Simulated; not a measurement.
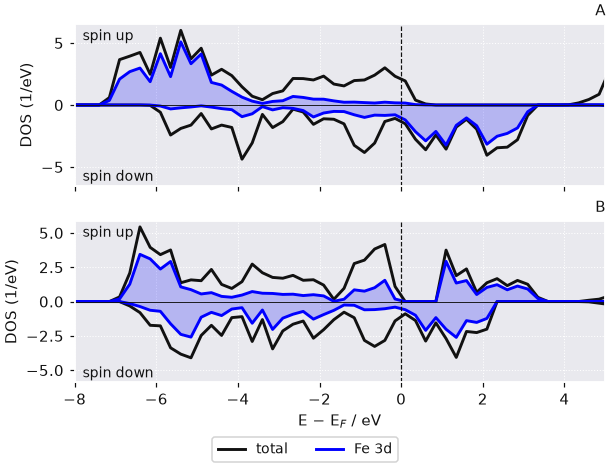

Spin-resolved densities of states of Fe2S2Br, space group I4/mmm (No. 139), 5 atoms in the cell, a structure borrowed from another compound, in two magnetic states on the same cell (spin down negative; each from its own Fermi level). Method: DFT with r2SCAN, PAW plane waves, Ueff = 1.62 eV on Fe d, spin-polarised, 5×5×3 k mesh, 500 eV cutoff.

Question: Which panel is which state: ferromagnetic and ferrimagnetic?

Answer: A is ferromagnetic (net moment 7.7 μB, local moments 7.8 μB in all, metal); B is ferrimagnetic (net moment 1.0 μB, local moments 7.3 μB in all, half-metal). Unequal spin channels mark a net moment; equal ones mean that moments cancel or are absent.

Question: Which of these states is lowest in energy?

Answer: The ferrimagnetic one; the ferromagnetic state lies 82 meV an atom higher. Other orders weren't compared here.

The structure was built from a prototype or by substitution, so it need not be a known phase.

Cost: of two timed runs behind this (inputs of 5 atoms), the shorter took 88 s of wall time and the longer 4.9 min, on one thread (processor not recorded). The program was a development build.
